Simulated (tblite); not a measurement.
## C$_{4}$H$_{2}$F$_{2}$N$_{2}$: geometry relaxation

System: C$_{4}$H$_{2}$F$_{2}$N$_{2}$.
Method: GFN2-xTB geometry optimisation, gas phase (tblite 0.8.0).

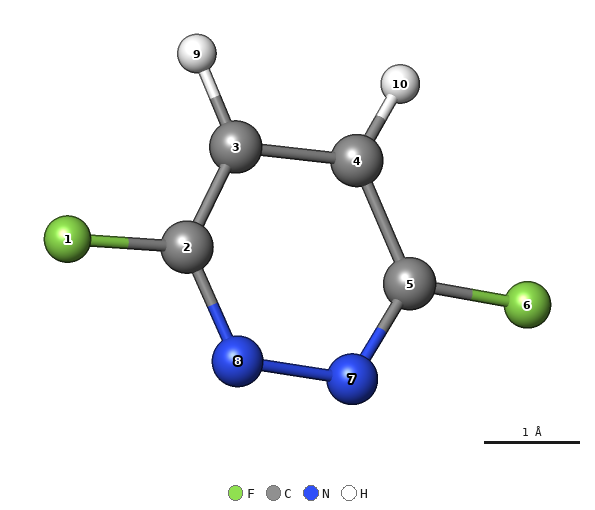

**Figure 1.** The input geometry (ball-and-stick view, seen at a tilt; atoms are numbered from 1 in the order of the input).

Summary:

| quantity | value |
| --- | --- |
| outcome | converged |
| total energy | −676.2321 eV |
| hardware | 1 CPU thread, shared host |
| peak memory | 0.18 GiB |

Input file:
```
{"job": {"xc": "GFN2-xTB", "basis": "xTB", "kind": "relax"}, "charge": 0, "multiplicity": 1}
F      2.750800    -0.489500    -0.044000
C      1.342600    -0.398800    -0.091800
C      0.728500     0.760200     0.145100
C     -0.690100     0.791800     0.072700
C     -1.362100    -0.441200    -0.070900
F     -2.749500    -0.493300    -0.143000
N     -0.648800    -1.561800    -0.291100
N      0.706100    -1.541700    -0.234700
H      1.199000     1.703500     0.299000
H     -1.241000     1.689300     0.268600
```

The first line tells a small driver script what to run in tblite; the rest is the geometry in Å.

Command:
```bash
OMP_NUM_THREADS=1 python <driver script> task.json out
```

Output:
```
step      E/eV     max force
  0    -675.64113    3.983
  1    -675.98954    1.707
  2    -676.10079    1.319
  3    -676.18243    0.726
  4    -676.20877    0.529
  5    -676.22181    0.244
  6    -676.22582    0.237
  7    -676.22880    0.149
  8    -676.22980    0.108
  9    -676.23077    0.103
 10    -676.23156    0.100
 11    -676.23195    0.054
 12    -676.23203    0.025
 13    -676.23206    0.020
 14    -676.23210    0.017
 15    -676.23213    0.015
 16    -676.23214    0.007
 17    -676.23215    0.003
```

Trajectory as extended XYZ (Å, eV, eV/Å), 12 frames, from step=0 to step=17:
```
10
Properties=species:S:1:pos:R:3:forces:R:3 step=0 energy=-675.64113
F     2.7508   -0.4895   -0.0440   -2.3240   0.1300  -0.1630
C     1.3426   -0.3988   -0.0918    2.4760  -2.7900   0.2350
C     0.7285    0.7602    0.1451   -2.9940   2.6250  -0.1050
C    -0.6901    0.7918    0.0727    0.5930  -0.9500   0.6360
C    -1.3621   -0.4412   -0.0709    0.5530  -0.4490  -0.9650
F    -2.7495   -0.4933   -0.1430    2.4150  -0.0740   0.1810
N    -0.6488   -1.5618   -0.2911    1.3650   0.8470   0.7430
N     0.7061   -1.5417   -0.2347   -2.5720   0.1050  -0.5740
H     1.1990    1.7035    0.2990    0.5460   0.3050   0.0760
H    -1.2410    1.6893    0.2686   -0.0580   0.2510  -0.0640
10
Properties=species:S:1:pos:R:3:forces:R:3 step=1 energy=-675.98954
F     2.7176   -0.4876   -0.0463   -0.9700  -0.1340  -0.1190
C     1.3780   -0.4386   -0.0884   -1.3210   0.8810   0.6270
C     0.6857    0.7977    0.1436    0.6980  -1.2510  -0.5750
C    -0.6817    0.7783    0.0818   -0.9060   0.3130   0.5500
C    -1.3542   -0.4476   -0.0847    0.7500  -0.1950  -0.5710
F    -2.7150   -0.4943   -0.1404    1.6470  -0.1520   0.0940
N    -0.6292   -1.5497   -0.2804   -0.7150   0.2820   0.3480
N     0.6694   -1.5402   -0.2429    0.3570  -0.0570  -0.3160
H     1.2068    1.7079    0.3000    0.4120   0.5090   0.0980
H    -1.2418    1.6928    0.2677    0.0490  -0.1960  -0.1360
10
Properties=species:S:1:pos:R:3:forces:R:3 step=3 energy=-676.18243
F     2.6691   -0.4925   -0.0519   -0.3870  -0.0750  -0.0380
C     1.3365   -0.4295   -0.0663   -0.2900  -0.0720  -0.0270
C     0.6869    0.7877    0.1261   -0.1230   0.6980   0.1570
C    -0.6956    0.7813    0.1049    0.4440   0.3790   0.0840
C    -1.3225   -0.4432   -0.1076    0.5150   0.0940   0.0640
F    -2.6440   -0.5034   -0.1366   -0.0600  -0.1910  -0.0270
N    -0.6374   -1.5484   -0.2669    0.2280  -0.4060  -0.1520
N     0.6657   -1.5427   -0.2570   -0.1490  -0.2320   0.0250
H     1.2212    1.7181    0.3022    0.0160  -0.2850  -0.0660
H    -1.2443    1.6911    0.2629   -0.1950   0.0900  -0.0190
10
Properties=species:S:1:pos:R:3:forces:R:3 step=4 energy=-676.20877
F     2.6504   -0.4951   -0.0539   -0.1710  -0.0550  -0.0160
C     1.3213   -0.4279   -0.0613   -0.1310  -0.1800  -0.1440
C     0.6857    0.7965    0.1245   -0.0880   0.4790   0.2060
C    -0.6919    0.7892    0.1121    0.3020   0.1770  -0.0610
C    -1.3056   -0.4412   -0.1121    0.1810   0.0770   0.1770
F    -2.6278   -0.5088   -0.1362   -0.1320  -0.1330  -0.0380
N    -0.6359   -1.5547   -0.2663    0.1280  -0.2840  -0.2070
N     0.6624   -1.5475   -0.2600    0.0390  -0.1260   0.1140
H     1.2252    1.7160    0.3016    0.1210  -0.1180  -0.0410
H    -1.2482    1.6920    0.2614   -0.2500   0.1630   0.0100
10
Properties=species:S:1:pos:R:3:forces:R:3 step=6 energy=-676.22582
F     2.6323   -0.4990   -0.0558    0.0320  -0.0240  -0.0040
C     1.3059   -0.4292   -0.0625    0.0210  -0.0110  -0.0570
C     0.6854    0.8102    0.1296    0.0320  -0.0540   0.0720
C    -0.6855    0.8011    0.1144   -0.1280  -0.0030  -0.0640
C    -1.2905   -0.4410   -0.1090   -0.0460  -0.0280   0.0960
F    -2.6173   -0.5168   -0.1371    0.0090  -0.0400  -0.0190
N    -0.6338   -1.5644   -0.2729   -0.0350   0.0570  -0.0740
N     0.6632   -1.5554   -0.2578    0.0400  -0.0060   0.0560
H     1.2364    1.7151    0.3005    0.2250   0.0750  -0.0020
H    -1.2606    1.6979    0.2605   -0.1500   0.0350  -0.0030
10
Properties=species:S:1:pos:R:3:forces:R:3 step=7 energy=-676.22880
F     2.6301   -0.5005   -0.0563    0.0550  -0.0140  -0.0060
C     1.3040   -0.4299   -0.0652    0.0240   0.0540   0.0340
C     0.6860    0.8126    0.1336   -0.0080  -0.0830  -0.0020
C    -0.6869    0.8042    0.1125   -0.0770  -0.0040   0.0100
C    -1.2891   -0.4421   -0.1047   -0.0570  -0.0030   0.0010
F    -2.6166   -0.5197   -0.1381    0.0340  -0.0270  -0.0060
N    -0.6336   -1.5652   -0.2772   -0.0210   0.0850   0.0170
N     0.6641   -1.5578   -0.2552   -0.0180   0.0370  -0.0160
H     1.2452    1.7166    0.3001    0.1490  -0.0010  -0.0120
H    -1.2679    1.7004    0.2604   -0.0810  -0.0450  -0.0190
10
Properties=species:S:1:pos:R:3:forces:R:3 step=9 energy=-676.23077
F     2.6317   -0.5019   -0.0568    0.0070   0.0060  -0.0030
C     1.3047   -0.4288   -0.0650    0.0050   0.0180   0.0530
C     0.6858    0.8127    0.1362   -0.0180   0.0260  -0.0190
C    -0.6901    0.8058    0.1120    0.0470  -0.0010   0.0460
C    -1.2908   -0.4419   -0.1022    0.0050   0.0530  -0.0350
F    -2.6162   -0.5229   -0.1389   -0.0320  -0.0170   0.0020
N    -0.6338   -1.5624   -0.2788    0.0100   0.0080   0.0390
N     0.6637   -1.5569   -0.2547   -0.0090   0.0530  -0.0400
H     1.2569    1.7153    0.2988    0.0230  -0.0970  -0.0240
H    -1.2764    1.6995    0.2593   -0.0370  -0.0490  -0.0200
10
Properties=species:S:1:pos:R:3:forces:R:3 step=10 energy=-676.23156
F     2.6325   -0.5024   -0.0572   -0.0190   0.0190   0.0030
C     1.3051   -0.4276   -0.0634    0.0000  -0.0130   0.0270
C     0.6854    0.8130    0.1368    0.0120   0.0620  -0.0060
C    -0.6909    0.8065    0.1131    0.0490   0.0110   0.0370
C    -1.2915   -0.4406   -0.1021    0.0170   0.0340  -0.0250
F    -2.6164   -0.5249   -0.1393   -0.0430  -0.0010   0.0040
N    -0.6339   -1.5605   -0.2784    0.0190  -0.0160   0.0230
N     0.6633   -1.5550   -0.2555    0.0020   0.0310  -0.0260
H     1.2632    1.7125    0.2977   -0.0210  -0.0950  -0.0210
H    -1.2814    1.6976    0.2582   -0.0160  -0.0320  -0.0150
10
Properties=species:S:1:pos:R:3:forces:R:3 step=12 energy=-676.23203
F     2.6321   -0.5020   -0.0573   -0.0080   0.0220   0.0080
C     1.3049   -0.4268   -0.0615   -0.0030  -0.0100  -0.0070
C     0.6856    0.8139    0.1368    0.0060   0.0030   0.0040
C    -0.6902    0.8072    0.1151    0.0020   0.0020   0.0050
C    -1.2913   -0.4391   -0.1028    0.0020  -0.0060   0.0020
F    -2.6171   -0.5259   -0.1393   -0.0030   0.0190   0.0050
N    -0.6337   -1.5594   -0.2774    0.0050  -0.0060  -0.0050
N     0.6632   -1.5531   -0.2570    0.0040  -0.0080  -0.0020
H     1.2672    1.7083    0.2964   -0.0020  -0.0120  -0.0040
H    -1.2853    1.6955    0.2570   -0.0010  -0.0050  -0.0060
10
Properties=species:S:1:pos:R:3:forces:R:3 step=13 energy=-676.23206
F     2.6319   -0.5015   -0.0571    0.0000   0.0190   0.0070
C     1.3048   -0.4269   -0.0615   -0.0030  -0.0020  -0.0060
C     0.6857    0.8140    0.1368   -0.0030  -0.0110   0.0020
C    -0.6900    0.8073    0.1153   -0.0040  -0.0050   0.0000
C    -1.2912   -0.4391   -0.1029    0.0010  -0.0050   0.0050
F    -2.6172   -0.5255   -0.1392    0.0040   0.0170   0.0040
N    -0.6336   -1.5596   -0.2774   -0.0030  -0.0010  -0.0060
N     0.6633   -1.5532   -0.2571    0.0020  -0.0100  -0.0010
H     1.2671    1.7079    0.2962    0.0080   0.0010  -0.0020
H    -1.2853    1.6953    0.2568   -0.0020  -0.0020  -0.0040
10
Properties=species:S:1:pos:R:3:forces:R:3 step=15 energy=-676.23213
F     2.6314   -0.4991   -0.0563    0.0100   0.0040   0.0020
C     1.3044   -0.4274   -0.0619    0.0000   0.0040   0.0020
C     0.6855    0.8136    0.1370   -0.0050  -0.0130  -0.0010
C    -0.6898    0.8070    0.1158   -0.0130  -0.0060  -0.0050
C    -1.2909   -0.4394   -0.1026   -0.0010  -0.0040   0.0040
F    -2.6172   -0.5236   -0.1386    0.0110   0.0050   0.0030
N    -0.6335   -1.5600   -0.2778   -0.0090   0.0020  -0.0040
N     0.6636   -1.5539   -0.2575   -0.0030  -0.0010  -0.0020
H     1.2677    1.7068    0.2958    0.0110   0.0090   0.0010
H    -1.2858    1.6947    0.2561   -0.0010   0.0000   0.0000
10
Properties=species:S:1:pos:R:3:forces:R:3 step=17 energy=-676.23215
F     2.6317   -0.4982   -0.0560    0.0010  -0.0010   0.0010
C     1.3044   -0.4275   -0.0619    0.0000   0.0000   0.0030
C     0.6854    0.8133    0.1371   -0.0010   0.0010  -0.0010
C    -0.6901    0.8069    0.1158    0.0000   0.0000  -0.0020
C    -1.2910   -0.4396   -0.1024    0.0000  -0.0010   0.0010
F    -2.6170   -0.5229   -0.1384    0.0010  -0.0010   0.0020
N    -0.6337   -1.5600   -0.2782   -0.0010  -0.0010  -0.0020
N     0.6636   -1.5541   -0.2578   -0.0010   0.0020  -0.0020
H     1.2686    1.7064    0.2956    0.0000   0.0000   0.0000
H    -1.2863    1.6944    0.2559    0.0000   0.0010   0.0000
```

The GFN2-xTB geometry optimisation behind this (10 atoms in its input) took 0.1 s of wall time on one thread of Intel Xeon at 2.8 GHz. The machine was shared with other jobs.
